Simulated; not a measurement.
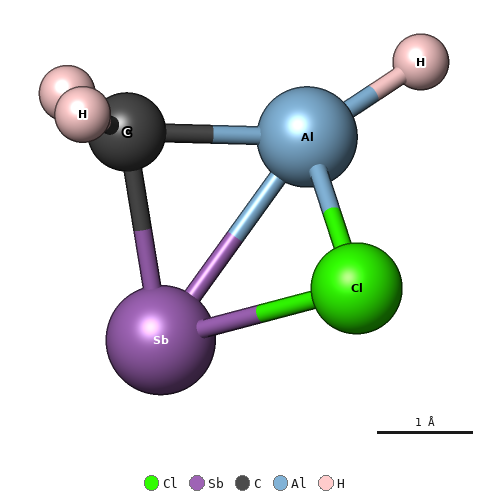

*The input geometry (ball-and-stick view, seen at a tilt). Sticks mark near contacts.*

## Geometry relaxation, with input and output: CH$_{3}$AlClSb

System: CH$_{3}$AlClSb.
Method: RKS PBE0-D4/def2-SVPD.

**The input**
```yaml
crystal:
  periodic: [false, false, false]
  atoms:
    - { symbol: Cl, position_ang: [-0.657327, -2.198483, 0.379336] }
    - { symbol: Sb, position_ang: [-1.626066, -0.160755, -1.063814] }
    - { symbol: C, position_ang: [-0.229094, 0.922107, 0.356118] }
    - { symbol: Al, position_ang: [0.860938, -0.563761, -0.290929] }
    - { symbol: H, position_ang: [-0.645704, 1.076166, 1.366764] }
    - { symbol: H, position_ang: [0.035896, 1.888517, -0.123424] }
    - { symbol: H, position_ang: [2.322656, -1.031891, -0.669752] }
basis:
  gaussian: { orbitals: def2-SVPD }
hamiltonian:
  xc: pbe0
  dispersion: d4
output:
  forces: true
relax:
  f_tol: 0.003
  max_steps: 120
```

Machine: 1 thread of Intel Xeon @ 2.50GHz (Skylake/Cascade Lake), 189 GiB of memory available, shared host.

Command:
```bash
dft run input.yaml --threads 1 --pin off --max-ram 2560MiB --backend cpu --events-out ev --progress --plain --runs-dir out
```

**The program's output**
```
The last accepted step is kept in [file] (removed where the run ends without a failure and the disk answers)
Engine: dft, x86_64-unknown-linux-gnu
Functional definition: PBE0
  parameter a = 0.25
  parameter kappa = 0.804
  parameter beta = 0.06672455060314922
  exchange = (1 - a)*pbe_x(kappa = kappa, mu = beta*pi^2/3) + a*exact_x
  correlation = pbe_c(beta = beta)
1420 factors; integrals over basis functions are off by at most 4.2e-4 eV
mean field evaluation 1: about -26721.7279 eV, gradient 5.1e1 eV
mean field evaluation 2: about -26688.5092 eV, gradient 9.8e1 eV
mean field evaluation 4: about -26728.6213 eV, gradient 7.2e0 eV
mean field evaluation 8: about -26728.8228 eV, gradient 2.4e-1 eV
mean field evaluation 16: about -26728.8230 eV, gradient 3.7e-5 eV
mean field -26728.82297569 eV, -982.2661269098 hartree, gradient 3.7e-5 eV, S^2 0.000000; 0 other end points of the search recorded, 0 dependent functions left out
the calculation of the forces begins
reference -26728.82301385 eV, -982.2661283120 hartree; 31, 31 occupied and 96, 96 virtual orbitals, 1420 factors
relax step   1: F+E_penalty+E_count = -26729.01305271 eV  Δ(F+E_penalty+E_count) = +0.000e0 eV  max|allowed force component| = 2.616e-1 eV/Å  Δτ_max = 0.0000 Å  (29 SCF iters, accepted)
these checks for a lower state are left out or cut short: starts, cluster_reference, orbital_swaps, neighbouring_geometries, increment
1420 factors; integrals over basis functions are off by at most 4.0e-4 eV
mean field -26728.83099385 eV, -982.2664215718 hartree, gradient 1.3e-5 eV, S^2 0.000000; 0 other end points of the search recorded, 0 dependent functions left out
the calculation of the forces begins
reference -26728.83103190 eV, -982.2664229698 hartree; 31, 31 occupied and 96, 96 virtual orbitals, 1420 factors
relax step   2: F+E_penalty+E_count = -26729.02156660 eV  Δ(F+E_penalty+E_count) = -8.514e-3 eV  max|allowed force component| = 1.558e-1 eV/Å  Δτ_max = 0.0360 Å  (33 SCF iters, accepted)
these checks for a lower state are left out or cut short: starts, cluster_reference, orbital_swaps, neighbouring_geometries, increment
1420 factors; integrals over basis functions are off by at most 4.0e-4 eV
mean field evaluation 32: about -26728.8335 eV, gradient 2.6e-5 eV
mean field -26728.83351938 eV, -982.2665143830 hartree, gradient 2.6e-5 eV, S^2 0.000000; 0 other end points of the search recorded, 0 dependent functions left out
the calculation of the forces begins
reference -26728.83355744 eV, -982.2665157817 hartree; 31, 31 occupied and 96, 96 virtual orbitals, 1420 factors
relax step   3: F+E_penalty+E_count = -26729.02412835 eV  Δ(F+E_penalty+E_count) = -2.562e-3 eV  max|allowed force component| = 5.568e-2 eV/Å  Δτ_max = 0.0179 Å  (31 SCF iters, accepted)
these checks for a lower state are left out or cut short: starts, cluster_reference, orbital_swaps, neighbouring_geometries, increment
1420 factors; integrals over basis functions are off by at most 4.0e-4 eV
mean field -26728.83398704 eV, -982.2665315694 hartree, gradient 2.4e-5 eV, S^2 0.000000; 0 other end points of the search recorded, 0 dependent functions left out
the calculation of the forces begins
reference -26728.83402509 eV, -982.2665329676 hartree; 31, 31 occupied and 96, 96 virtual orbitals, 1420 factors
relax step   4: F+E_penalty+E_count = -26729.02457311 eV  Δ(F+E_penalty+E_count) = -4.448e-4 eV  max|allowed force component| = 2.969e-2 eV/Å  Δτ_max = 0.0069 Å  (34 SCF iters, accepted)
these checks for a lower state are left out or cut short: starts, cluster_reference, orbital_swaps, neighbouring_geometries, increment
1420 factors; integrals over basis functions are off by at most 4.0e-4 eV
mean field -26728.83416391 eV, -982.2665380690 hartree, gradient 2.4e-5 eV, S^2 0.000000; 0 other end points of the search recorded, 0 dependent functions left out
the calculation of the forces begins
reference -26728.83420194 eV, -982.2665394669 hartree; 31, 31 occupied and 96, 96 virtual orbitals, 1420 factors
relax step   5: F+E_penalty+E_count = -26729.02477154 eV  Δ(F+E_penalty+E_count) = -1.984e-4 eV  max|allowed force component| = 1.327e-2 eV/Å  Δτ_max = 0.0038 Å  (34 SCF iters, accepted)
these checks for a lower state are left out or cut short: starts, cluster_reference, orbital_swaps, neighbouring_geometries, increment
1420 factors; integrals over basis functions are off by at most 4.0e-4 eV
mean field -26728.83415495 eV, -982.2665377400 hartree, gradient 2.4e-5 eV, S^2 0.000000; 0 other end points of the search recorded, 0 dependent functions left out
the calculation of the forces begins
reference -26728.83419299 eV, -982.2665391379 hartree; 31, 31 occupied and 96, 96 virtual orbitals, 1420 factors
relax step   6: F+E_penalty+E_count = -26729.02475243 eV  Δ(F+E_penalty+E_count) = +1.911e-5 eV  max|allowed force component| = 1.117e-2 eV/Å  Δτ_max = 0.0067 Å  (34 SCF iters, rejected (line search))
these checks for a lower state are left out or cut short: starts, cluster_reference, orbital_swaps, neighbouring_geometries, increment
1420 factors; integrals over basis functions are off by at most 4.0e-4 eV
mean field -26728.83420015 eV, -982.2665394010 hartree, gradient 1.2e-5 eV, S^2 0.000000; 0 other end points of the search recorded, 0 dependent functions left out
the calculation of the forces begins
reference -26728.83423819 eV, -982.2665407988 hartree; 31, 31 occupied and 96, 96 virtual orbitals, 1420 factors
relax step   7: F+E_penalty+E_count = -26729.02481780 eV  Δ(F+E_penalty+E_count) = -4.626e-5 eV  max|allowed force component| = 2.769e-3 eV/Å  Δτ_max = 0.0033 Å  (25 SCF iters, accepted)
1420 factors; integrals over basis functions are off by at most 4.0e-4 eV
mean field evaluation 64: about -26727.4447 eV, gradient 1.8e1 eV
```

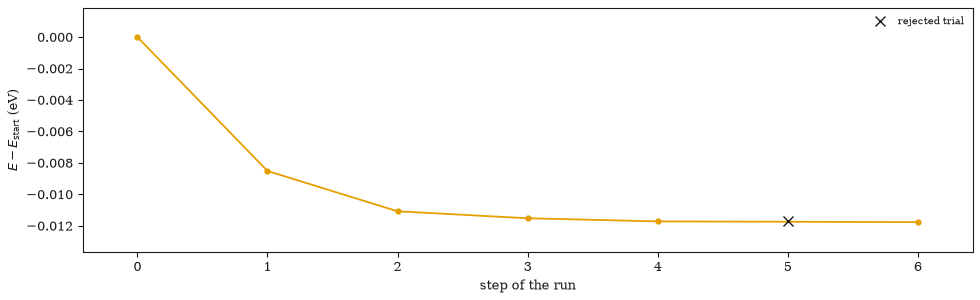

*Progress of the relaxation, step by step (the first geometry is step 0 here and step 1 in the log).*

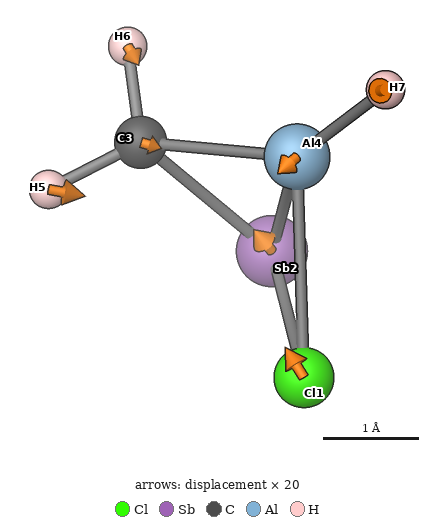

*The starting structure with the displacements as orange arrows, magnified 20 times (ball-and-stick view, seen at a tilt). The two geometries are laid on each other by the best rigid fit.*

The energy falls by 0.012 eV in 6 geometry steps. Largest force component: 0.26 eV/Å at the start, 0.0028 eV/Å at the end. The line search rejected the trial step at point 5 (counted from 0) and went back. H5 moves most after the best rigid fit: 0.021 Å. Largest moves by element: H 0.021 Å, Cl 0.020 Å, Sb 0.019 Å, Al 0.016 Å, C 0.012 Å. Distances before and after: Sb2–C3 2.267 → 2.240 Å, Cl1–Al4 2.330 → 2.304 Å, C3–Al4 1.953 → 1.938 Å, Cl1–Sb2 2.678 → 2.664 Å. (Atoms are counted from 1 in the order of the input.)

```
mean field -26728.83420015 eV, -982.2665394010 hartree, gradient 1.2e-5 eV, S^2 0.000000; 1 other end points of the search recorded, 0 dependent functions left out
the calculation of the forces begins
reference -26728.83423819 eV, -982.2665407988 hartree; 31, 31 occupied and 96, 96 virtual orbitals, 1420 factors
Total energy: -26729.02485584 eV, -982.2735458685 hartree
Atom 0 at    -0.651495    -2.179834     0.380197 Å, force     0.000173    -0.002769     0.000932 eV/Å
Atom 1 at    -1.612985    -0.150979    -1.054282 Å, force     0.001003     0.002577     0.000075 eV/Å
Atom 2 at    -0.228013     0.912760     0.348740 Å, force    -0.002633     0.000224    -0.000296 eV/Å
Atom 3 at     0.857538    -0.566686    -0.275897 Å, force     0.000038    -0.000600     0.000537 eV/Å
Atom 4 at    -0.645801     1.063169     1.350653 Å, force     0.000205     0.000703     0.000169 eV/Å
Atom 5 at     0.035002     1.875411    -0.121595 Å, force     0.000856    -0.000961    -0.000699 eV/Å
Atom 6 at     2.307053    -1.021941    -0.673517 Å, force     0.000359     0.000827    -0.000717 eV/Å
Dipole moment:     0.039733     0.293733    -0.076922 e Å
```

**Trajectory as extended XYZ (Å, eV, eV/Å), 7 frames, from step=1 to step=7**
```
7
Properties=species:S:1:pos:R:3:forces:R:3 step=1 energy=-26729.01305
Cl   -0.6573   -2.1985    0.3793    0.0609   0.1886  -0.0971
Sb   -1.6261   -0.1608   -1.0638    0.2483   0.0432   0.2303
C    -0.2291    0.9221    0.3561   -0.0198  -0.0359  -0.1018
Al    0.8609   -0.5638   -0.2909   -0.1581   0.0179   0.1047
H    -0.6457    1.0762    1.3668    0.0873  -0.0545  -0.2616
H     0.0359    1.8885   -0.1234   -0.0826  -0.2100   0.1070
H     2.3227   -1.0319   -0.6698   -0.1360   0.0508   0.0185
7
Properties=species:S:1:pos:R:3:forces:R:3 step=2 energy=-26729.02157
Cl   -0.6611   -2.1777    0.3768    0.0562  -0.0153   0.0376
Sb   -1.6012   -0.1517   -1.0394   -0.1377  -0.0002  -0.1558
C    -0.2228    0.9146    0.3528   -0.0025   0.0305   0.0492
Al    0.8638   -0.5648   -0.2846    0.0072   0.0148   0.0456
H    -0.6561    1.0621    1.3508    0.0913   0.0154  -0.0444
H     0.0249    1.8791   -0.1271    0.0070  -0.0536   0.0615
H     2.3138   -1.0296   -0.6749   -0.0215   0.0084   0.0063
7
Properties=species:S:1:pos:R:3:forces:R:3 step=3 energy=-26729.02413
Cl   -0.6591   -2.1753    0.3806    0.0284  -0.0142   0.0008
Sb   -1.6092   -0.1552   -1.0550   -0.0381   0.0165  -0.0117
C    -0.2317    0.9112    0.3494    0.0557   0.0323   0.0001
Al    0.8595   -0.5628   -0.2840   -0.0204  -0.0066   0.0357
H    -0.6391    1.0627    1.3562   -0.0154  -0.0127  -0.0323
H     0.0300    1.8743   -0.1226   -0.0073  -0.0160   0.0126
H     2.3108   -1.0230   -0.6702   -0.0029   0.0008  -0.0051
7
Properties=species:S:1:pos:R:3:forces:R:3 step=4 energy=-26729.02457
Cl   -0.6553   -2.1785    0.3813    0.0215   0.0097  -0.0071
Sb   -1.6118   -0.1539   -1.0539   -0.0084   0.0096  -0.0054
C    -0.2297    0.9126    0.3490    0.0241   0.0096  -0.0011
Al    0.8592   -0.5634   -0.2820   -0.0260  -0.0164   0.0297
H    -0.6449    1.0628    1.3525    0.0026  -0.0060  -0.0148
H     0.0344    1.8759   -0.1206   -0.0114  -0.0107   0.0027
H     2.3094   -1.0236   -0.6719   -0.0024   0.0041  -0.0041
7
Properties=species:S:1:pos:R:3:forces:R:3 step=5 energy=-26729.02477
Cl   -0.6519   -2.1795    0.3804    0.0062   0.0052  -0.0037
Sb   -1.6129   -0.1517   -1.0537    0.0027   0.0028  -0.0006
C    -0.2281    0.9129    0.3492   -0.0002  -0.0017  -0.0074
Al    0.8583   -0.5649   -0.2786   -0.0117  -0.0123   0.0133
H    -0.6465    1.0631    1.3508    0.0036  -0.0008   0.0032
H     0.0346    1.8756   -0.1211   -0.0016   0.0027  -0.0016
H     2.3076   -1.0237   -0.6727    0.0010   0.0041  -0.0032
7
Properties=species:S:1:pos:R:3:forces:R:3 step=6 energy=-26729.02475 accepted=F
Cl   -0.6537   -2.1819    0.3798    0.0081   0.0075   0.0019
Sb   -1.6123   -0.1509   -1.0545   -0.0069   0.0017  -0.0025
C    -0.2273    0.9129    0.3481   -0.0064  -0.0005   0.0103
Al    0.8570   -0.5685   -0.2730    0.0027   0.0047  -0.0112
H    -0.6437    1.0630    1.3507   -0.0059   0.0043  -0.0025
H     0.0345    1.8759   -0.1227    0.0053  -0.0105   0.0021
H     2.3068   -1.0187   -0.6741    0.0032  -0.0073   0.0018
7
Properties=species:S:1:pos:R:3:forces:R:3 step=7 energy=-26729.02482
Cl   -0.6515   -2.1798    0.3802    0.0002  -0.0028   0.0009
Sb   -1.6130   -0.1510   -1.0543    0.0010   0.0026   0.0001
C    -0.2280    0.9128    0.3487   -0.0026   0.0002  -0.0003
Al    0.8575   -0.5667   -0.2759    0.0000  -0.0006   0.0005
H    -0.6458    1.0632    1.3507    0.0002   0.0007   0.0002
H     0.0350    1.8754   -0.1216    0.0009  -0.0010  -0.0007
H     2.3071   -1.0219   -0.6735    0.0004   0.0008  -0.0007
```

**Key numbers**

- outcome: converged
- total energy: −26729.0249 eV
- mean-field energy: −26728.8342 eV
- largest force (length of the vector) at the end: 0.003 eV/Å
- wall time: 1.8 min
- peak memory: 0.35 GiB
